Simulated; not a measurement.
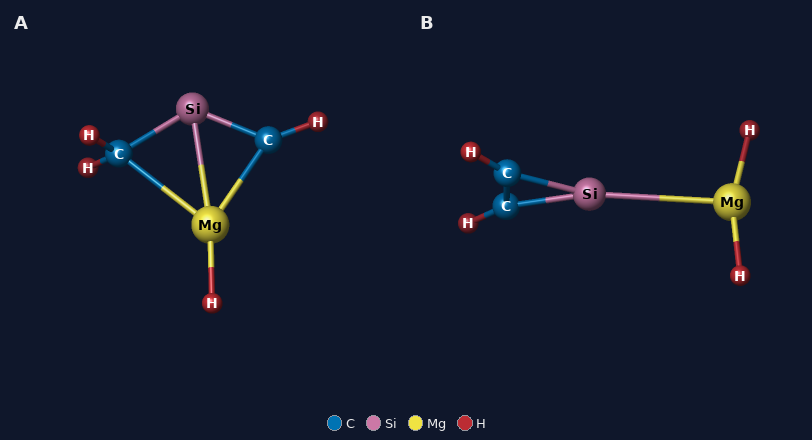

2 stationary structures of one formula. Geometries: PBE0-D4/def2-TZVP. Electronic energies: r2SCAN-D4/def2-TZVPP, without zero-point energy. No frequency run is at hand to confirm each as a minimum. Each is one conformer, not always the lowest.

### Which structure is the most stable?

A is lowest (Cs); B lies 0.403 eV above it (C2v).

Time and hardware: of two timed runs behind this (r2SCAN-D4/def2-TZVPP), the shorter took 4.6 s of wall time and the longer 5.5 s, on 2 threads of Arm Neoverse V1. Shared hosts; development build.
